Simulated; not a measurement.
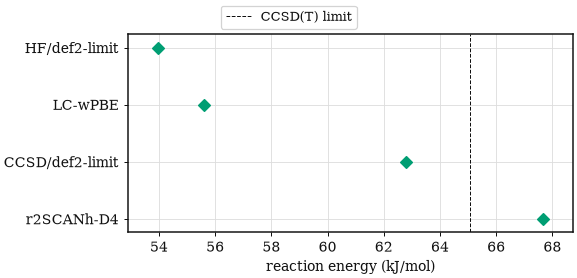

Electronic reaction energy of C₂H₇FSSn (C[S][SnH]([CH3])[F]) + NH₃ (N) → CH₆FNSn ([CH3][SnH]([NH2])[F]) + CH₄S (CS) (SMILES in brackets) at several levels (functionals in def2-TZVPP unless a basis is named), isolated molecules at PBE0-D4 triple-zeta geometries, minima by their frequencies, no zero-point or thermal terms. The line is frozen-core CCSD(T) at the basis limit (MP2 extrapolated from triple and quadruple zeta, plus CCSD(T) less MP2 in a smaller set). No dispersion term is added to LC-wPBE. Core potentials past Kr. The limit lies 4.8 kJ/mol from CCSD(T)/def2-TZVPP, so the line itself is uncertain by a part of that.

What range do the values span, the line included?

Answer. From 54.0 kJ/mol (HF/def2-limit) to 67.7 kJ/mol (r2SCANh-D4).

Give the values.

Answer.
```csv
level,kJ/mol,less CCSD(T) limit
HF/def2-limit,54.0,−11.1
LC-wPBE,55.6,−9.5
CCSD/def2-limit,62.8,−2.3
r2SCANh-D4,67.7,2.6
CCSD(T) limit,65.1,0.0
```

Known limits of this run: outer-core shells are correlated without core-valence functions, which makes the correlated values less sure; spin-orbit coupling is left out, and with Sn it can shift these values; one conformer of each flexible molecule.
